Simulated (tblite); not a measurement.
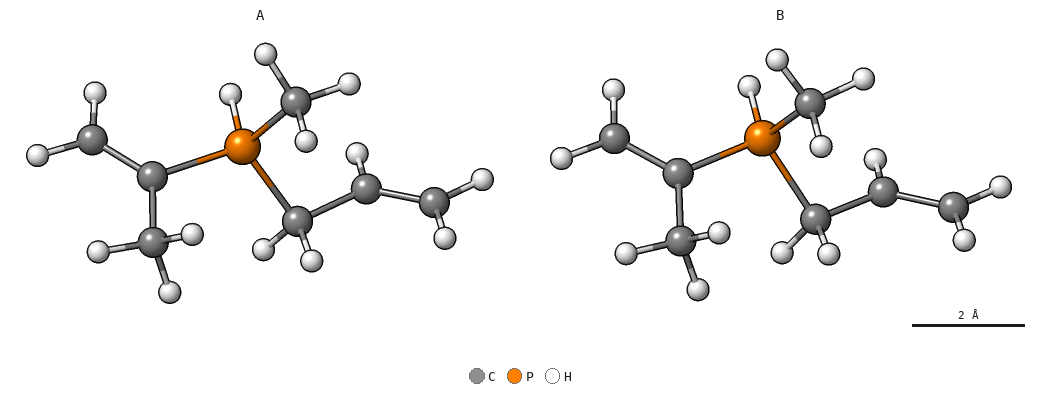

Two geometries of C7H14P (charge +1), drawn at one scale. One is the start of a relaxation, the other its converged end. A ball-and-stick model, seen at a tilt.

All numbers below come from GFN2-xTB geometry optimisation, gas phase in tblite. 

Question: Which geometry has the lower energy?

Answer: Structure A is the relaxed one. Over 82 geometry steps the energy falls by 30.4 kJ/mol. The largest move after the best rigid fit is that of an H atom, 0.23 Å. By element the largest moves are H 0.23 Å, P 0.20 Å, C 0.17 Å. Among the contacts that change: C–P 1.764 → 1.809 Å, C–C 1.352 → 1.320 Å, H–P 1.407 → 1.380 Å, C–P 1.790 → 1.806 Å. Among the angles between lasting bonds that change: C–P–H 115.9° → 107.1°, C–P–C 105.6° → 113.5°, C–P–C 104.1° → 112.0°. The run took 0.36 s on 1 thread of AMD EPYC 9R45, on a shared host.
